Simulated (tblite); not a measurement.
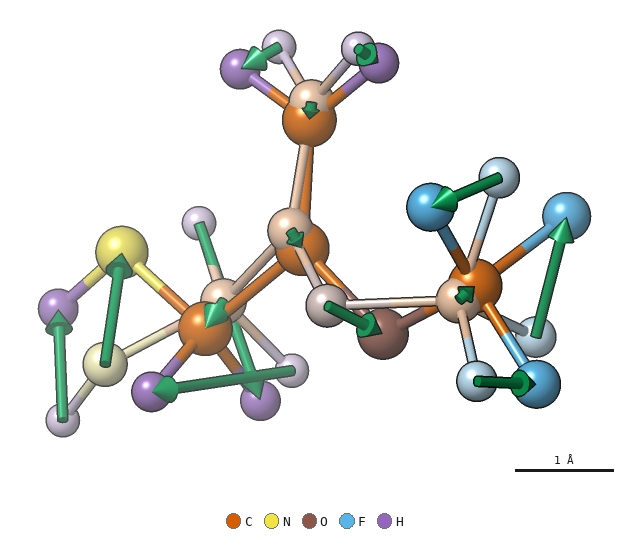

A relaxation of C$_{4}$H$_{5}$F$_{3}$NO (multiplicity 2). The starting structure is drawn faded, the final one solid; green arrows show the displacements, at their true length. The two geometries are superimposed by the best rigid fit.

The picture is a ball-and-stick view, seen from a free direction.

Theory: tblite 0.8.0, GFN2-xTB geometry optimisation, gas phase. 

Atoms of which element are displaced furthest, and by how much?

Hydrogen: up to 2.05 Å, against 1.49 Å for nitrogen.

What happened in the run?

The largest move after the best rigid fit is that of an H atom, 2.05 Å. Largest moves by element: H 2.05 Å, N 1.49 Å, F 1.31 Å, O 0.77 Å, C 0.41 Å. Near-neighbour distances that change, for instance: C–O 1.417 → 1.318 Å, C–F 1.378 → 1.330 Å, C–N 1.431 → 1.389 Å, C–H 1.103 → 1.074 Å. Among the angles between lasting bonds that change: C–C–O 116.3° → 108.8°, O–C–F 107.1° → 114.3°, F–C–F 111.6° → 106.7°. Among other motions, groups turn about C–C by about 125°, C–O by about 55°. Over 161 geometry steps the energy falls by 68.1 kJ/mol.

Cost: the GFN2-xTB geometry optimisation behind this (14 atoms in its input) took 0.56 s of wall time on one thread of AMD EPYC 9R45, with a peak memory of 0.18 GiB. The host was shared with other jobs.
